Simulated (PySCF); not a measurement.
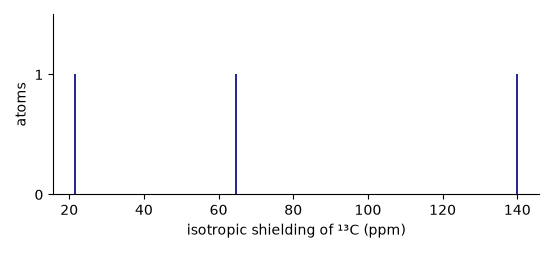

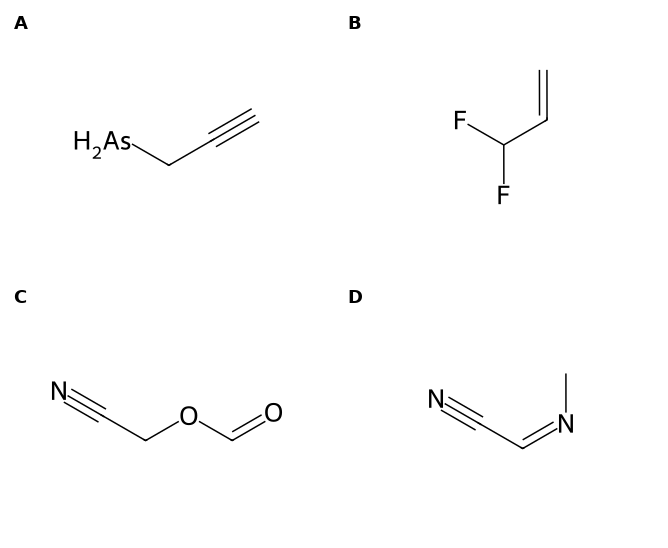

The sticks are computed shieldings of one of the molecules, for one fixed geometry (PBE0-D3(BJ)/def2-SVP) with near-equal lines merged to their mean. Low shielding means a high chemical shift. Method: GIAO PBE0/pcSseg-1 NMR shielding, non-relativistic, gas phase (PySCF 2.14.0).

### Which molecule gives this pattern?

C, `N#CCOC=O`. Its 3 C atoms give lines at 21.6, 64.8, 139.9 ppm.

Timing: 4 timed runs behind this (PBE0/pcSseg-1 NMR shielding; inputs of 9 atoms) needed 5.7 to 7.9 s of wall time each, on one thread (processor not recorded).
